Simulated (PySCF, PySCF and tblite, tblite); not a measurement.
**C6H10N2: a path driven as rotation about a bond, and NMR exchange**

Aim: the barrier and rate of rotation about a bond in C6H10N2 (`CCC/N=C(/C)C#N`), and what it does to NMR lines.

Programs: PySCF 2.14.0 with density-fitted response routines of our own, and tblite 0.8.0. All values are computed, except where a source is named. Atoms count from 0 throughout.

## 1. The molecule as given

18 atoms, charge 0, multiplicity 1; geometry from: force field or distance geometry start.

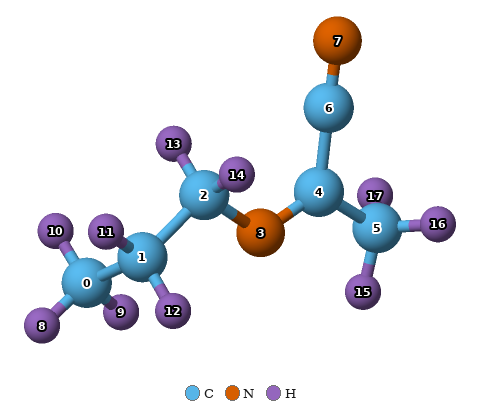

The starting geometry (carbon blue, nitrogen orange, hydrogen purple), atoms numbered.

## 2. GFN2-xTB relaxation, start minimum

What the job is given:

```
{"job": {"xc": "GFN2-xTB", "basis": "xTB", "kind": "relax"}, "charge": 0, "multiplicity": 1}
C      2.361200     1.093800     0.066700
C      1.869000    -0.068600     0.906000
C      0.673500    -0.787800     0.312300
N     -0.488600     0.125100     0.341300
C     -1.628600    -0.260900    -0.111400
C     -2.830100     0.635300    -0.097600
C     -1.783000    -1.578200    -0.693000
N     -1.917300    -2.634500    -1.145500
H      3.246500     1.546300     0.519200
H      1.580500     1.871100    -0.008400
H      2.612700     0.764800    -0.944200
H      2.690800    -0.796100     1.018200
H      1.626800     0.287700     1.932900
H      0.900100    -1.084500    -0.722800
H      0.457700    -1.675000     0.904200
H     -2.575300     1.602400     0.365000
H     -3.620500     0.171900     0.494400
H     -3.184100     0.793600    -1.115600
```

On the command line:

```sh
OMP_NUM_THREADS=1 python ens_run.py task.json out
```

One launch serves the whole session.

What it wrote:

```text
step      E/eV     max force
  0    -645.62268    1.355
  1    -645.65679    3.125
  2    -645.67444    1.781
  3    -645.70088    0.719
  4    -645.70850    0.319
  5    -645.71203    0.188
  6    -645.71492    0.118
  7    -645.71575    0.105
  8    -645.71690    0.071
  9    -645.71740    0.074
 10    -645.71783    0.055
 11    -645.71819    0.045
 12    -645.71858    0.054
 13    -645.71895    0.066
 14    -645.71933    0.058
 15    -645.71968    0.045
 16    -645.71994    0.034
 17    -645.72016    0.054
 18    -645.72043    0.067
 19    -645.72083    0.067
 20    -645.72140    0.060
 21    -645.72206    0.064
 22    -645.72272    0.051
 23    -645.72331    0.050
 24    -645.72380    0.045
 25    -645.72419    0.039
 26    -645.72447    0.038
 27    -645.72469    0.039
 28    -645.72486    0.031
 29    -645.72497    0.025
 30    -645.72505    0.020
 31    -645.72513    0.025
 32    -645.72522    0.025
 33    -645.72532    0.024
 34    -645.72543    0.030
 35    -645.72555    0.031
 36    -645.72568    0.028
 37    -645.72582    0.026
 38    -645.72591    0.018
 39    -645.72595    0.016
 40    -645.72599    0.016
 41    -645.72603    0.016
 42    -645.72607    0.017
 43    -645.72611    0.019
 44    -645.72615    0.019
 45    -645.72620    0.018
 46    -645.72625    0.015
 47    -645.72630    0.016
 48    -645.72633    0.017
 49    -645.72636    0.014
 50    -645.72639    0.016
 51    -645.72642    0.014
 52    -645.72643    0.010
 53    -645.72644    0.009
 54    -645.72646    0.009
 55    -645.72648    0.010
 56    -645.72650    0.012
 57    -645.72652    0.011
 58    -645.72654    0.010
 59    -645.72655    0.009
 60    -645.72657    0.008
 61    -645.72658    0.005
 62    -645.72658    0.005
 63    -645.72659    0.006
 64    -645.72659    0.006
 65    -645.72660    0.006
 66    -645.72661    0.007
 67    -645.72661    0.026
 68    -645.72662    0.015
 69    -645.72663    0.014
 70    -645.72669    0.014
 71    -645.72673    0.017
 72    -645.72680    0.025
 73    -645.72687    0.028
 74    -645.72696    0.027
 75    -645.72705    0.023
 76    -645.72715    0.019
 77    -645.72723    0.019
 78    -645.72730    0.019
 79    -645.72740    0.025
 80    -645.72753    0.030
 81    -645.72771    0.044
 82    -645.72790    0.063
 83    -645.72824    0.055
 84    -645.72875    0.070
 85    -645.72973    0.093
 86    -645.73085    0.100
 87    -645.73242    0.094
 88    -645.72283    0.611
 89    -645.73451    0.094
 90    -645.73548    0.084
 91    -645.73860    0.142
 92    -645.74020    0.090
 93    -645.74107    0.188
 94    -645.74185    0.088
 95    -645.74257    0.050
 96    -645.74316    0.103
 97    -645.74424    0.176
 98    -645.74550    0.133
 99    -645.74663    0.114
100    -645.74763    0.083
101    -645.74879    0.110
102    -645.74979    0.111
103    -645.74950    0.244
104    -645.75094    0.068
105    -645.75144    0.049
106    -645.75254    0.048
107    -645.75292    0.048
108    -645.75342    0.096
109    -645.75376    0.071
110    -645.75414    0.053
111    -645.75442    0.063
112    -645.75469    0.055
113    -645.75503    0.104
114    -645.75553    0.064
115    -645.75594    0.162
116    -645.75643    0.092
117    -645.75722    0.113
118    -645.75777    0.126
119    -645.75887    0.141
120    -645.75993    0.090
121    -645.76140    0.093
122    -645.76305    0.209
123    -645.75836    0.803
124    -645.76506    0.102
125    -645.76601    0.145
126    -645.76788    0.278
127    -645.76887    0.097
128    -645.77009    0.047
129    -645.77186    0.061
130    -645.77285    0.090
131    -645.77355    0.098
132    -645.77489    0.068
133    -645.77547    0.075
134    -645.77583    0.092
135    -645.77619    0.042
136    -645.77649    0.035
137    -645.77694    0.066
138    -645.77721    0.042
139    -645.77750    0.034
140    -645.77768    0.037
141    -645.77782    0.031
142    -645.77793    0.042
143    -645.77800    0.024
144    -645.77807    0.018
145    -645.77815    0.020
146    -645.77820    0.016
147    -645.77825    0.016
148    -645.77829    0.015
149    -645.77833    0.020
150    -645.77837    0.019
151    -645.77840    0.016
152    -645.77844    0.012
153    -645.77848    0.011
154    -645.77851    0.012
155    -645.77854    0.017
156    -645.77856    0.021
157    -645.77859    0.029
158    -645.77863    0.025
159    -645.77865    0.029
160    -645.77868    0.017
161    -645.77870    0.014
162    -645.77873    0.012
163    -645.77876    0.014
164    -645.77879    0.020
165    -645.77881    0.025
166    -645.77884    0.026
167    -645.77887    0.022
168    -645.77889    0.014
169    -645.77892    0.010
170    -645.77893    0.007
171    -645.77894    0.006
172    -645.77895    0.008
173    -645.77896    0.007
174    -645.77897    0.005
175    -645.77897    0.005
176    -645.77898    0.006
177    -645.77898    0.005
178    -645.77899    0.003
179    -645.77899    0.002
```

Gain 0.156 eV; displacement 0.80 Å root mean square.

## 3. Relaxed scan, rotation

What the job is given:

```
{"job": {"xc": "GFN2-xTB", "basis": "xTB", "coordinate": [["t", [5, 4, 3, 2], 0.5], ["t", [6, 4, 3, 2], 0.5]], "kind": "drive"}, "charge": 0, "multiplicity": 1}
C      1.939523     0.791717    -0.353406
C      1.810308     0.008557     0.946752
C      0.616476    -0.954250     0.915506
N     -0.599813    -0.205123     0.949494
C     -1.419196    -0.194637    -0.011937
C     -2.669880     0.623485     0.062679
C     -1.259436    -0.930744    -1.233988
N     -1.125328    -1.510638    -2.214138
H      2.814604     1.436151    -0.321470
H      1.062100     1.414898    -0.514025
H      2.039903     0.115056    -1.200012
H      2.716541    -0.574788     1.117469
H      1.679394     0.697392     1.782633
H      0.696595    -1.618354     0.041152
H      0.629099    -1.560949     1.826873
H     -2.696493     1.152262     1.010988
H     -3.543735    -0.021725    -0.023308
H     -2.699423     1.338009    -0.759478
```

What it wrote:

```text
point  coordinate     E/eV
  0    -75.000     -645.72898
  1    -60.900     -645.57707
  2    -46.700     -645.32620
  3    -31.300     -645.01007
  4    -14.000     -644.94043
  5      1.000     -644.94777
  6     16.200     -644.94747
  7     31.800     -644.98070
  8     47.900     -645.19377
  9     62.300     -645.37144
 10     76.700     -645.48332
 11     91.000     -645.52340
```

Hardware: 1 thread of Intel Xeon Platinum 8488C, shared host.

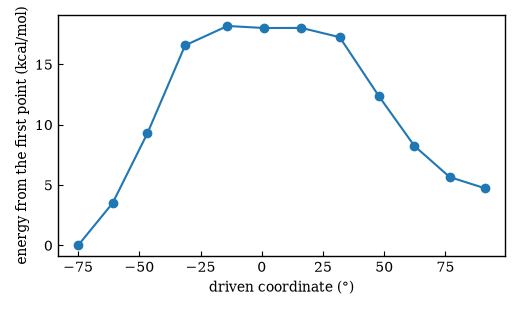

Energy along the scan.

## 4. Nudged elastic band, leg 1

Changed since step 3:

```diff
@@ -1,2 +1,2 @@
-{"job": {"xc": "GFN2-xTB", "basis": "xTB", "coordinate": [["t", [5, 4, 3, 2], 0.5], ["t", [6, 4, 3, 2], 0.5]], "kind": "drive"}, "charge": 0, "multiplicity": 1}
+{"job": {"xc": "GFN2-xTB", "basis": "xTB", "kind": "neb"}, "charge": 0, "multiplicity": 1}
 C      1.939523     0.791717    -0.353406
```

What it wrote:

```text
image   E - E0 / eV
  0       0.0000
  1       0.1769
  2       0.9089
  3       0.4780
  4       0.1397
  5       0.0953
  6       0.0715
```

The run did not converge, so its numbers are no properties of the molecule.

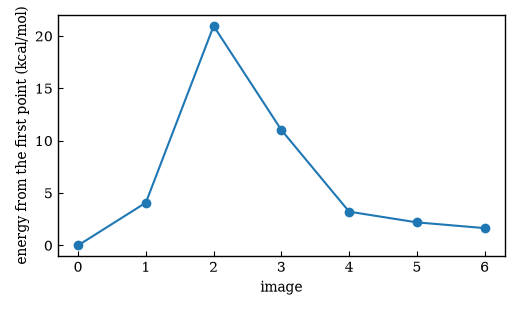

Energy along the band.

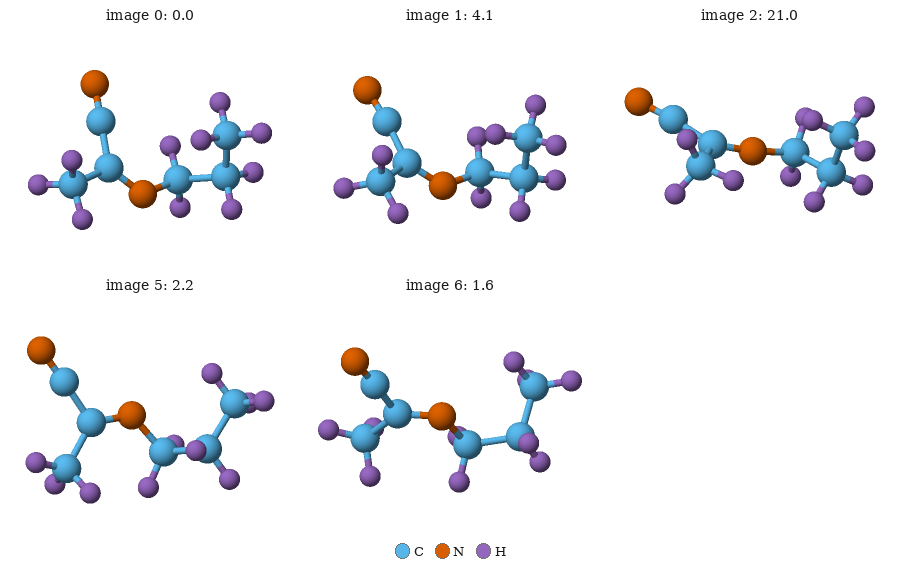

Images along the band, with energies in kcal/mol.

## 5. Saddle search, leg 1

What the job is given:

```
{"job": {"xc": "GFN2-xTB", "basis": "xTB", "kind": "saddle"}, "charge": 0, "multiplicity": 1}
C      2.076704     0.930965    -0.308155
C      1.637420     0.199872     0.953683
C      0.811403    -1.050692     0.604674
N     -0.442811    -0.754737     0.104042
C     -1.528120    -0.462503    -0.411195
C     -2.385615     0.725207    -0.041742
C     -2.078434    -1.323894    -1.433772
N     -2.431805    -2.052632    -2.245828
H      2.723542     1.769667    -0.065204
H      1.213409     1.299592    -0.858266
H      2.628316     0.255889    -0.958859
H      2.514830    -0.120966     1.518967
H      1.039339     0.858540     1.587077
H      1.385768    -1.689237    -0.092631
H      0.640513    -1.631226     1.518634
H     -1.983729     1.211178     0.842724
H     -3.405206     0.394298     0.149099
H     -2.415525     1.440679    -0.863248
```

What it wrote:

```text
step      E/eV     max force
  0    -644.94043   0.2344
  1    -644.95883   0.3384
  2    -644.99310   0.5422
  3    -645.02817   0.6213
  4    -645.11832   0.6745
  5    -645.17643   0.8942
  6    -645.27433   0.5073
  7    -645.35976   0.2699
  8    -645.43644   0.2725
  9    -645.49319   0.4491
 10    -645.46791   0.1593
 11    -645.49829   0.1741
 12    -645.52569   0.1979
 13    -645.55775   0.1910
 14    -645.58897   0.4070
 15    -645.56809   0.1961
 16    -645.58143   0.1742
 17    -645.60374   0.1746
 18    -645.63309   0.2018
 19    -645.65644   0.1741
 20    -645.68386   0.6116
 21    -645.67010   0.1329
 22    -645.68782   0.1498
 23    -645.70347   0.1602
 24    -645.71722   0.1490
 25    -645.73141   0.1933
 26    -645.74227   0.1559
 27    -645.74793   0.1691
 28    -645.75094   0.1604
 29    -645.75009   0.1128
 30    -645.74149   0.8109
 31    -645.75067   0.0355
 32    -645.74972   0.0601
 33    -645.74843   0.0313
 34    -645.74514   0.0687
 35    -645.74774   0.0163
 36    -645.74627   0.0188
 37    -645.74506   0.0485
 38    -645.74601   0.0144
 39    -645.74541   0.0147
 40    -645.74482   0.0164
 41    -645.74366   0.0136
 42    -645.74228   0.0283
 43    -645.74064   0.0343
 44    -645.73973   0.0513
 45    -645.73831   0.0231
 46    -645.73625   0.0301
 47    -645.73454   0.0620
 48    -645.73556   0.0131
 49    -645.73453   0.0181
 50    -645.73348   0.0161
 51    -645.73221   0.0187
 52    -645.73096   0.0300
 53    -645.72987   0.0314
 54    -645.72885   0.0229
 55    -645.72783   0.0934
 56    -645.72847   0.0114
 57    -645.72788   0.0165
 58    -645.72734   0.0154
 59    -645.72675   0.0317
 60    -645.72634   0.0245
 61    -645.72612   0.0364
 62    -645.72614   0.0090
 63    -645.72614   0.0000
lowest wavenumbers (cm-1): -42.3 80.2 102.8 125.5 167.3 228.6
```

Point group C1; 1 imaginary mode, 42i cm⁻¹, carried by C0, C2, N3, N7. It was not shown to link both ends.

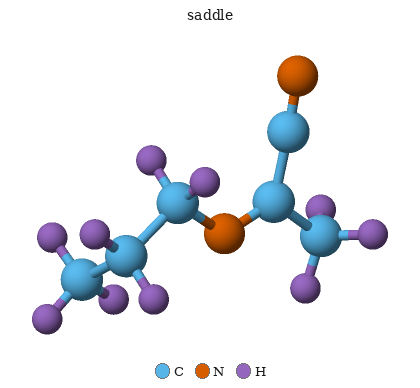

The saddle point.

## 6. Saddle search, leg 1

What the job is given:

```
{"job": {"xc": "GFN2-xTB", "basis": "xTB", "kind": "saddle"}, "charge": 0, "multiplicity": 1}
C      1.997605     1.061833    -0.157881
C      1.596652     0.129647     0.980068
C      0.905508    -1.137005     0.432694
N     -0.356419    -0.722221     0.037698
C     -1.484321    -0.585953    -0.446700
C     -2.180365     0.733658    -0.177060
C     -2.296978    -1.482057    -1.235144
N     -3.064777    -2.076264    -1.844772
H      2.322533     2.024927     0.229251
H      1.152145     1.229486    -0.823754
H      2.809468     0.630045    -0.739121
H      2.459368    -0.112597     1.598946
H      0.856812     0.633945     1.607421
H      1.489543    -1.598659    -0.377356
H      0.790942    -1.885480     1.226137
H     -1.456183     1.373930     0.323154
H     -3.039808     0.589029     0.473173
H     -2.501725     1.193736    -1.106755
```

What it wrote:

```text
step      E/eV     max force
  0    -644.87009   0.2053
  1    -644.90959   0.4197
  2    -644.89106   0.2346
  3    -644.90725   0.1175
  4    -644.92855   0.2298
  5    -644.91684   0.1042
  6    -644.92852   0.1000
  7    -644.94181   0.1830
  8    -644.93442   0.0923
  9    -644.94172   0.1020
 10    -644.94813   0.1146
 11    -644.95351   0.1004
 12    -644.95931   0.1409
 13    -644.96412   0.1355
 14    -644.96752   0.0610
 15    -644.96929   0.1980
 16    -644.96875   0.0452
 17    -644.96964   0.0348
 18    -644.97014   0.0430
 19    -644.97018   0.0088
 20    -644.97015   0.0338
 21    -644.97023   0.0071
 22    -644.97023   0.0000
lowest wavenumbers (cm-1): -327.3 30.2 80.1 105.4 111.3 177.8
```

Point group C1; 1 imaginary mode, 327i cm⁻¹, carried by N3. It was not shown to link both ends.

At the saddle the angle C2–N3–C4 (179°) is nearly straight.

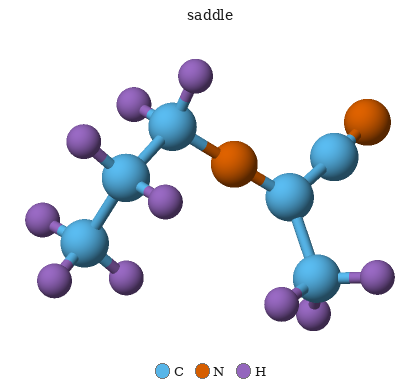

The saddle point.

## 7. Shieldings, start: B3LYP/pcSseg-1

What the job is given:

```
{"job": {"kind": "nmr", "xc": "B3LYP", "basis": "pcSseg-1", "pop": false}, "charge": 0, "multiplicity": 1}
C      1.939523     0.791717    -0.353406
C      1.810308     0.008557     0.946752
C      0.616476    -0.954250     0.915506
N     -0.599813    -0.205123     0.949494
C     -1.419196    -0.194637    -0.011937
C     -2.669880     0.623485     0.062679
C     -1.259436    -0.930744    -1.233988
N     -1.125328    -1.510638    -2.214138
H      2.814604     1.436151    -0.321470
H      1.062100     1.414898    -0.514025
H      2.039903     0.115056    -1.200012
H      2.716541    -0.574788     1.117469
H      1.679394     0.697392     1.782633
H      0.696595    -1.618354     0.041152
H      0.629099    -1.560949     1.826873
H     -2.696493     1.152262     1.010988
H     -3.543735    -0.021725    -0.023308
H     -2.699423     1.338009    -0.759478
```

What it wrote:

```text
coarse grid: 14840 points
cycle   1  E = -343.9455836683  dE =  9.141e-01  |g| = 6.091e-01  |ddm| = 3.796e+00
cycle   2  E = -343.7158123930  dE =  2.298e-01  |g| = 1.205e+00  |ddm| = 1.569e+00
cycle   3  E = -344.0255276462  dE = -3.097e-01  |g| = 2.201e-01  |ddm| = 1.068e+00
cycle   4  E = -344.0358788749  dE = -1.035e-02  |g| = 6.547e-02  |ddm| = 1.872e-01
cycle   5  E = -344.0365497782  dE = -6.709e-04  |g| = 3.691e-02  |ddm| = 7.101e-02
cycle   6  E = -344.0368472701  dE = -2.975e-04  |g| = 7.688e-03  |ddm| = 3.525e-02
cycle   7  E = -344.0368603193  dE = -1.305e-05  |g| = 1.443e-03  |ddm| = 7.933e-03
cycle   8  E = -344.0368607746  dE = -4.553e-07  |g| = 3.900e-04  |ddm| = 1.499e-03
final grid: 142952 points
cycle   9  E = -344.1006605680  dE = -4.188e-05  |g| = 6.321e-03  |ddm| = 2.822e-02
cycle  10  E = -344.1006559695  dE =  4.598e-06  |g| = 7.622e-03  |ddm| = 1.117e-02
cycle  11  E = -344.1006701853  dE = -1.422e-05  |g| = 1.413e-03  |ddm| = 6.721e-03
cycle  12  E = -344.1006706236  dE = -4.383e-07  |g| = 3.919e-04  |ddm| = 1.457e-03
cycle  13  E = -344.1006706530  dE = -2.945e-08  |g| = 1.199e-04  |ddm| = 3.425e-04
cycle  14  E = -344.1006706549  dE = -1.866e-09  |g| = 8.806e-05  |ddm| = 1.450e-04
cycle  15  E = -344.1006706565  dE = -1.616e-09  |g| = 1.358e-05  |ddm| = 6.521e-05
cycle  16  E = -344.1006706565  dE = -3.843e-11  |g| = 3.822e-06  |ddm| = 1.337e-05
converged SCF energy = -344.1006706565

GIAO shielding tensors (ppm)
atom      isotropic    diamagn.    paramagn.     s11        s22        s33       span
  0 C      167.749     248.953     -81.204    152.844    169.467    180.935     28.091
  1 C      153.098     247.770     -94.672    146.971    149.214    163.109     16.138
  2 C      116.465     250.162    -133.697     96.123    115.128    138.145     42.022
  3 N     -166.616     332.488    -499.104   -536.277   -195.371    231.801    768.078
  4 C       36.101     255.964    -219.864    -65.912     64.371    109.843    175.756
  5 C      150.845     246.423     -95.577    131.730    135.172    185.634     53.904
  6 C       68.284     263.935    -195.651    -50.305    -36.922    292.080    342.385
  7 N      -58.477     342.945    -401.422   -211.429   -188.890    224.887    436.316
  8 H       30.737      29.240       1.497     26.208     28.098     37.905     11.697
  9 H       31.138      33.873      -2.735     26.714     31.171     35.531      8.816
 10 H       31.144      32.579      -1.436     27.537     29.417     36.477      8.940
 11 H       30.043      29.971       0.072     25.643     28.520     35.967     10.324
 12 H       29.867      31.143      -1.276     26.081     28.117     35.403      9.323
 13 H       28.091      34.185      -6.095     25.315     28.145     30.811      5.496
 14 H       27.457      30.474      -3.017     24.154     25.941     32.275      8.121
 15 H       29.427      28.980       0.446     25.970     28.063     34.246      8.276
 16 H       29.452      26.471       2.982     26.420     28.053     33.884      7.465
 17 H       29.448      28.608       0.840     26.755     28.212     33.377      6.621
```

It took 31 s on 1 thread of Intel Xeon Platinum 8488C, shared host; peak memory 0.89 GiB.

Key values: HOMO -7.73 eV, LUMO -1.90 eV; dipole 2.15 D.

## 8. Shieldings, saddle of leg 1: B3LYP/pcSseg-1

What the job is given:

```
{"job": {"kind": "nmr", "xc": "B3LYP", "basis": "pcSseg-1", "pop": false}, "charge": 0, "multiplicity": 1}
C      1.970644     1.111840    -0.075967
C      1.658463     0.071565     0.991642
C      0.877133    -1.118690     0.403660
N     -0.392149    -0.796097    -0.035736
C     -1.529904    -0.517996    -0.430662
C     -2.210844     0.824222    -0.287143
C     -2.323265    -1.528207    -1.093160
N     -2.903924    -2.370067    -1.611903
H      2.475061     1.971742     0.358261
H      1.051932     1.451675    -0.549155
H      2.613304     0.687736    -0.844902
H      2.585546    -0.302658     1.429688
H      1.065222     0.525669     1.787774
H      1.442430    -1.552840    -0.433890
H      0.777048    -1.907154     1.161648
H     -1.562999     1.519301     0.240075
H     -3.143966     0.707134     0.262237
H     -2.449731     1.222823    -1.272468
```

What it wrote:

```text
coarse grid: 14840 points
cycle   1  E = -343.9038326849  dE =  9.900e-01  |g| = 6.193e-01  |ddm| = 3.814e+00
cycle   2  E = -343.6873936635  dE =  2.164e-01  |g| = 1.186e+00  |ddm| = 1.477e+00
cycle   3  E = -343.9843992129  dE = -2.970e-01  |g| = 2.363e-01  |ddm| = 1.023e+00
cycle   4  E = -343.9965682681  dE = -1.217e-02  |g| = 5.968e-02  |ddm| = 1.941e-01
cycle   5  E = -343.9970906807  dE = -5.224e-04  |g| = 3.627e-02  |ddm| = 7.372e-02
cycle   6  E = -343.9973784934  dE = -2.878e-04  |g| = 7.973e-03  |ddm| = 3.726e-02
cycle   7  E = -343.9973923508  dE = -1.386e-05  |g| = 1.255e-03  |ddm| = 7.757e-03
cycle   8  E = -343.9973927071  dE = -3.564e-07  |g| = 3.051e-04  |ddm| = 1.530e-03
final grid: 142952 points
cycle   9  E = -344.0615874479  dE = -3.897e-05  |g| = 6.602e-03  |ddm| = 2.390e-02
cycle  10  E = -344.0615819661  dE =  5.482e-06  |g| = 8.081e-03  |ddm| = 1.294e-02
cycle  11  E = -344.0615978059  dE = -1.584e-05  |g| = 1.752e-03  |ddm| = 8.024e-03
cycle  12  E = -344.0615984752  dE = -6.694e-07  |g| = 3.947e-04  |ddm| = 1.692e-03
cycle  13  E = -344.0615985029  dE = -2.766e-08  |g| = 1.595e-04  |ddm| = 3.599e-04
cycle  14  E = -344.0615985069  dE = -4.035e-09  |g| = 9.354e-05  |ddm| = 1.655e-04
cycle  15  E = -344.0615985088  dE = -1.814e-09  |g| = 1.148e-05  |ddm| = 7.567e-05
cycle  16  E = -344.0615985088  dE = -3.024e-11  |g| = 3.127e-06  |ddm| = 1.424e-05
converged SCF energy = -344.0615985088

GIAO shielding tensors (ppm)
atom      isotropic    diamagn.    paramagn.     s11        s22        s33       span
  0 C      167.264     247.397     -80.133    154.367    166.708    180.718     26.351
  1 C      147.623     248.596    -100.973    133.225    146.363    163.282     30.056
  2 C      125.848     245.807    -119.959    113.363    124.560    139.621     26.259
  3 N     -223.210     336.295    -559.505   -840.432   -143.146    313.949   1154.382
  4 C       57.548     252.877    -195.329    -18.894     74.142    117.396    136.290
  5 C      144.473     248.898    -104.425    119.426    127.004    186.989     67.563
  6 C       68.321     261.084    -192.763    -54.006    -31.061    290.031    344.037
  7 N      -18.022     341.417    -359.439   -175.472   -156.855    278.260    453.732
  8 H       30.606      28.866       1.740     26.573     27.840     37.405     10.832
  9 H       30.686      33.052      -2.366     25.879     30.214     35.964     10.085
 10 H       31.065      30.340       0.725     27.554     28.673     36.967      9.413
 11 H       30.288      29.909       0.379     26.295     28.888     35.680      9.385
 12 H       30.324      32.237      -1.913     27.211     28.644     35.118      7.906
 13 H       26.766      30.274      -3.508     22.442     26.625     31.231      8.788
 14 H       26.265      28.930      -2.664     21.407     25.803     31.587     10.180
 15 H       30.226      32.145      -1.918     26.763     30.043     33.874      7.111
 16 H       29.324      28.024       1.300     26.979     28.486     32.507      5.528
 17 H       29.360      28.877       0.483     27.265     28.419     32.396      5.131
```

Wall time 31 s (1 thread of Intel Xeon Platinum 8488C, shared host); peak memory 0.85 GiB.

Key values: HOMO -6.20 eV, LUMO -1.63 eV; dipole 3.99 D.

(Continued in part 2 of 2.)
